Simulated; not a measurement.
# Run report: PH3, geometry relaxation

The run: geometry relaxation of PH3, SMILES P. Method and program: CCSDT/6-311G, RHF.

The geometry comes from this level: PBE0-D4/def2-TZVP. Figures and captions count atoms from 1; the log counts them from 0 in places.

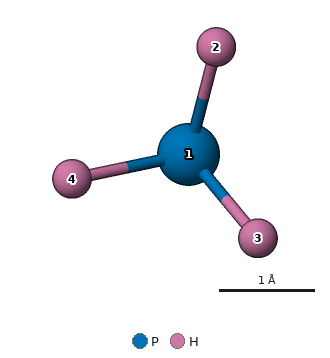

**Figure 1.** The starting structure (ball-and-stick view, seen at a tilt; atoms are numbered from 1 in the order of the input). Bond lengths as drawn: H–P 1.42 Å.

## Input
```yaml
crystal:
  periodic: [false, false, false]
  atoms:
    - {symbol: P, position_ang: [0.346000, -0.326500, -0.332800]}
    - {symbol: H, position_ang: [0.630900, -0.034000, 1.027000]}
    - {symbol: H, position_ang: [-1.005500, -0.663000, -0.057200]}
    - {symbol: H, position_ang: [0.028700, 1.023500, -0.636900]}
basis:
  gaussian:
    orbitals: 6-311G.json
correlation:
  method: ccsdt
  frozen_orbitals: {H: 0, P: 5}
relax: {}
```

Launch command:
```bash
dft run job.yaml --threads 1 --pin off --max-ram 2610MiB --events-out events.jsonl --progress --plain --runs-dir runs
```

## What the program printed
```
The last accepted step is kept in runs//last_step.txt (removed where the run ends without a failure and the disk answers)
Functional definition: HF
  name "HF"
  exchange = exact_x
  correlation = 0
572 factors; integrals over basis functions are off by at most 7.4e-8 eV
mean field evaluation 1: about -9317.2541 eV, gradient 1.0e1 eV
mean field evaluation 2: about -9317.2542 eV, gradient 1.0e1 eV
mean field evaluation 4: about -9317.8055 eV, gradient 8.6e-1 eV
mean field evaluation 8: about -9317.8089 eV, gradient 3.7e-5 eV
mean field evaluation 16: about -9317.8086 eV, gradient 2.0e-1 eV
mean field -9317.80893332 eV, -342.4231624619 hartree, gradient 2.3e-6 eV, S^2 0.000000; 0 other end points of the search recorded, 0 dependent functions left out
5 core orbitals not correlated: weight in the atoms' cores, before any rotation towards them, 1.000 or more for the frozen orbitals, at most 0.000 for the correlated occupied ones
reference -9317.80893332 eV, -342.4231624619 hartree; 4, 4 occupied and 21, 21 virtual orbitals, 572 factors
second order -1.86887056 eV of doubles, -0.00000000 eV of singles
cycle   1  -2.25109708 eV  change   -3.8e-1 eV  update   5.3e-2
cycle   2  -2.48344151 eV  change   -2.3e-1 eV  update   2.2e-2
cycle   3  -2.48521453 eV  change   -1.8e-3 eV  update   4.1e-3
cycle   4  -2.48685680 eV  change   -1.6e-3 eV  update   1.5e-3
cycle   5  -2.48665620 eV  change    2.0e-4 eV  update   3.4e-4
cycle   6  -2.48650038 eV  change    1.6e-4 eV  update   1.1e-4
cycle   7  -2.48654212 eV  change   -4.2e-5 eV  update   4.0e-5
cycle   8  -2.48654568 eV  change   -3.6e-6 eV  update   8.6e-6
cycle   9  -2.48654231 eV  change    3.4e-6 eV  update   2.2e-6
cycle  10  -2.48654219 eV  change    1.3e-7 eV  update   6.1e-7
the calculation of the forces begins
relax step   1: F+E_penalty+E_count = -9320.29547551 eV  Δ(F+E_penalty+E_count) = +0.000e0 eV  max|allowed force component| = 7.576e-1 eV/Å  Δτ_max = 0.0000 Å  (40 SCF iters, accepted)
these checks for a lower state are left out or cut short: starts, cluster_reference, orbital_swaps, neighbouring_geometries, increment
572 factors; integrals over basis functions are off by at most 7.3e-8 eV
mean field -9317.82587715 eV, -342.4237851359 hartree, gradient 2.4e-6 eV, S^2 0.000000; 0 other end points of the search recorded, 0 dependent functions left out
5 core orbitals not correlated: weight in the atoms' cores, before any rotation towards them, 1.000 or more for the frozen orbitals, at most 0.000 for the correlated occupied ones
reference -9317.82587715 eV, -342.4237851359 hartree; 4, 4 occupied and 21, 21 virtual orbitals, 572 factors
second order -1.88690994 eV of doubles, -0.00000000 eV of singles
cycle   1  -2.27489726 eV  change   -3.9e-1 eV  update   5.5e-2
cycle   2  -2.51568233 eV  change   -2.4e-1 eV  update   2.3e-2
cycle   3  -2.51764578 eV  change   -2.0e-3 eV  update   4.3e-3
cycle   4  -2.51960755 eV  change   -2.0e-3 eV  update   1.7e-3
cycle   5  -2.51939811 eV  change    2.1e-4 eV  update   4.0e-4
cycle   6  -2.51922275 eV  change    1.8e-4 eV  update   1.3e-4
cycle   7  -2.51927597 eV  change   -5.3e-5 eV  update   4.7e-5
cycle   8  -2.51928119 eV  change   -5.2e-6 eV  update   1.0e-5
cycle   9  -2.51927726 eV  change    3.9e-6 eV  update   2.7e-6
cycle  10  -2.51927698 eV  change    2.8e-7 eV  update   7.3e-7
the calculation of the forces begins
relax step   2: F+E_penalty+E_count = -9320.34515413 eV  Δ(F+E_penalty+E_count) = -4.968e-2 eV  max|allowed force component| = 3.220e-1 eV/Å  Δτ_max = 0.0600 Å  (30 SCF iters, accepted)
these checks for a lower state are left out or cut short: starts, cluster_reference, orbital_swaps, neighbouring_geometries, increment
572 factors; integrals over basis functions are off by at most 7.3e-8 eV
mean field evaluation 32: about -9317.8138 eV, gradient 1.3e-5 eV
mean field -9317.81383539 eV, -342.4233426095 hartree, gradient 1.7e-6 eV, S^2 0.000000; 0 other end points of the search recorded, 0 dependent functions left out
5 core orbitals not correlated: weight in the atoms' cores, before any rotation towards them, 1.000 or more for the frozen orbitals, at most 0.000 for the correlated occupied ones
reference -9317.81383539 eV, -342.4233426095 hartree; 4, 4 occupied and 21, 21 virtual orbitals, 572 factors
second order -1.89791700 eV of doubles, -0.00000000 eV of singles
cycle   1  -2.28969926 eV  change   -3.9e-1 eV  update   5.5e-2
cycle   2  -2.53541109 eV  change   -2.5e-1 eV  update   2.3e-2
cycle   3  -2.53734381 eV  change   -1.9e-3 eV  update   4.4e-3
cycle   4  -2.53935120 eV  change   -2.0e-3 eV  update   1.7e-3
cycle   5  -2.53914981 eV  change    2.0e-4 eV  update   4.1e-4
cycle   6  -2.53897251 eV  change    1.8e-4 eV  update   1.3e-4
cycle   7  -2.53902510 eV  change   -5.3e-5 eV  update   4.7e-5
cycle   8  -2.53903058 eV  change   -5.5e-6 eV  update   1.0e-5
cycle   9  -2.53902648 eV  change    4.1e-6 eV  update   2.7e-6
cycle  10  -2.53902614 eV  change    3.4e-7 eV  update   7.5e-7
the calculation of the forces begins
relax step   3: F+E_penalty+E_count = -9320.35286153 eV  Δ(F+E_penalty+E_count) = -7.707e-3 eV  max|allowed force component| = 8.260e-2 eV/Å  Δτ_max = 0.0198 Å  (30 SCF iters, accepted)
these checks for a lower state are left out or cut short: starts, cluster_reference, orbital_swaps, neighbouring_geometries, increment
572 factors; integrals over basis functions are off by at most 7.3e-8 eV
mean field -9317.80609053 eV, -342.4230579913 hartree, gradient 1.4e-6 eV, S^2 0.000000; 0 other end points of the search recorded, 0 dependent functions left out
5 core orbitals not correlated: weight in the atoms' cores, before any rotation towards them, 1.000 or more for the frozen orbitals, at most 0.000 for the correlated occupied ones
reference -9317.80609053 eV, -342.4230579913 hartree; 4, 4 occupied and 21, 21 virtual orbitals, 572 factors
second order -1.90256486 eV of doubles, -0.00000000 eV of singles
cycle   1  -2.29588049 eV  change   -3.9e-1 eV  update   5.6e-2
cycle   2  -2.54364314 eV  change   -2.5e-1 eV  update   2.3e-2
cycle   3  -2.54557695 eV  change   -1.9e-3 eV  update   4.4e-3
cycle   4  -2.54761245 eV  change   -2.0e-3 eV  update   1.7e-3
cycle   5  -2.54741478 eV  change    2.0e-4 eV  update   4.1e-4
cycle   6  -2.54723558 eV  change    1.8e-4 eV  update   1.3e-4
cycle   7  -2.54728858 eV  change   -5.3e-5 eV  update   4.7e-5
cycle   8  -2.54729417 eV  change   -5.6e-6 eV  update   1.0e-5
cycle   9  -2.54729004 eV  change    4.1e-6 eV  update   2.8e-6
cycle  10  -2.54728967 eV  change    3.7e-7 eV  update   7.7e-7
the calculation of the forces begins
relax step   4: F+E_penalty+E_count = -9320.35338021 eV  Δ(F+E_penalty+E_count) = -5.187e-4 eV  max|allowed force component| = 8.039e-4 eV/Å  Δτ_max = 0.0053 Å  (30 SCF iters, accepted)
572 factors; integrals over basis functions are off by at most 7.3e-8 eV
mean field -9317.80609053 eV, -342.4230579913 hartree, gradient 1.4e-6 eV, S^2 0.000000; 1 other end points of the search recorded, 0 dependent functions left out
mean field evaluation 64: about -9317.8061 eV, gradient 1.4e-6 eV
5 core orbitals not correlated: weight in the atoms' cores, before any rotation towards them, 1.000 or more for the frozen orbitals, at most 0.000 for the correlated occupied ones
reference -9317.80609053 eV, -342.4230579913 hartree; 4, 4 occupied and 21, 21 virtual orbitals, 572 factors
second order -1.90256486 eV of doubles, -0.00000000 eV of singles
cycle   1  -2.29588049 eV  change   -3.9e-1 eV  update   5.6e-2
cycle   2  -2.54364314 eV  change   -2.5e-1 eV  update   2.3e-2
cycle   3  -2.54557694 eV  change   -1.9e-3 eV  update   4.4e-3
cycle   4  -2.54761243 eV  change   -2.0e-3 eV  update   1.7e-3
cycle   5  -2.54741478 eV  change    2.0e-4 eV  update   4.1e-4
cycle   6  -2.54723557 eV  change    1.8e-4 eV  update   1.3e-4
cycle   7  -2.54728857 eV  change   -5.3e-5 eV  update   4.7e-5
cycle   8  -2.54729419 eV  change   -5.6e-6 eV  update   1.0e-5
cycle   9  -2.54729004 eV  change    4.1e-6 eV  update   2.8e-6
cycle  10  -2.54728967 eV  change    3.7e-7 eV  update   7.7e-7
```

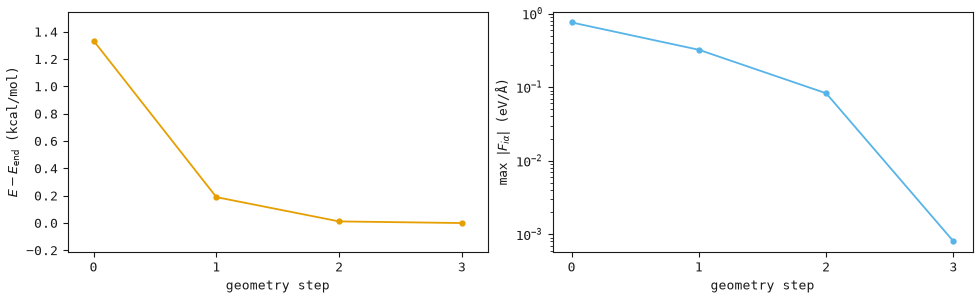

**Figure 2.** Progress of the relaxation, step by step (the first geometry is step 0 here and step 1 in the log).

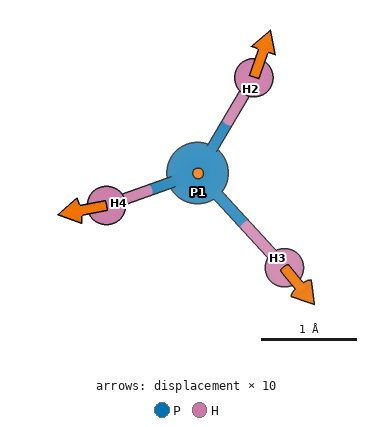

**Figure 3.** The starting structure with the displacements as orange arrows, magnified 10 times (ball-and-stick view, seen at a tilt). The two geometries are laid on each other by the best rigid fit. The largest moves after the best rigid fit, 0.054 Å, are those of H2, H3 and H4. Largest moves by element: H 0.054 Å, P 0.008 Å. Distances before and after: P1–H2 1.420 → 1.460 Å. Among the angles that change: H2–P1–H3 93.1° → 95.2°. After 3 geometry steps the energy has fallen by 1.34 kcal/mol. The largest force component goes from 0.76 to 0.0008 eV/Å. (Atoms are counted from 1 in the order of the input.)

```
the calculation of the forces begins
Total energy: -9320.35338020 eV, -342.5166691600 hartree
Atom 0 at     0.341084    -0.321890    -0.328005 Å, force     0.000249    -0.000232    -0.000245 eV/Å
Atom 1 at     0.666474    -0.041997     1.066984 Å, force     0.000489    -0.000039     0.000794 eV/Å
Atom 2 at    -1.044276    -0.699518    -0.066499 Å, force    -0.000775    -0.000533    -0.000039 eV/Å
Atom 3 at     0.036819     1.063404    -0.672380 Å, force     0.000037     0.000804    -0.000511 eV/Å
Dipole moment:    -0.146357     0.138131     0.140767 e Å
```

## Trajectory as extended XYZ (Å, eV, eV/Å), 4 frames, from step=1 to step=4
```
4
Properties=species:S:1:pos:R:3:forces:R:3 step=1 energy=-9320.29548
P     0.3460   -0.3265   -0.3328    0.4775  -0.4512  -0.4581
H     0.6309   -0.0340    1.0270    0.3342   0.0559   0.7576
H    -1.0055   -0.6630   -0.0572   -0.7472  -0.3593   0.0414
H     0.0287    1.0235   -0.6369   -0.0645   0.7546  -0.3409
4
Properties=species:S:1:pos:R:3:forces:R:3 step=2 energy=-9320.34515
P     0.3261   -0.3078   -0.3136    0.3220  -0.3040  -0.3097
H     0.6745   -0.0473    1.0659   -0.0352   0.0873   0.1920
H    -1.0429   -0.7073   -0.0720   -0.1936   0.0263   0.0872
H     0.0424    1.0624   -0.6802   -0.0932   0.1904   0.0305
4
Properties=species:S:1:pos:R:3:forces:R:3 step=3 energy=-9320.35286
P     0.3379   -0.3189   -0.3250    0.0826  -0.0780  -0.0794
H     0.6672   -0.0429    1.0656    0.0012   0.0205   0.0617
H    -1.0429   -0.7002   -0.0674   -0.0618  -0.0037   0.0200
H     0.0378    1.0621   -0.6731   -0.0220   0.0612  -0.0023
4
Properties=species:S:1:pos:R:3:forces:R:3 step=4 energy=-9320.35338
P     0.3411   -0.3219   -0.3280    0.0002  -0.0002  -0.0002
H     0.6665   -0.0420    1.0670    0.0005   0.0000   0.0008
H    -1.0443   -0.6995   -0.0665   -0.0008  -0.0005   0.0000
H     0.0368    1.0634   -0.6724    0.0000   0.0008  -0.0005
```

## Summary

| quantity | value |
| --- | --- |
| outcome | converged |
| total energy | −342.516669 hartree |
| SCF energy | −342.423058 hartree |
| MP2 energy | −342.492976 hartree |
| correlation energy | −0.093611 hartree |
| basis functions | 30 |
| largest force | 0.001 eV/Å |
| T1 diagnostic | 0.008 |
| SCF solution under orbital rotations | stable |
| hardware | 1 thread of Arm Neoverse V1, 24 GiB of memory available, shared host |
| wall time | 8.1 s |
| peak memory | 0.18 GiB |
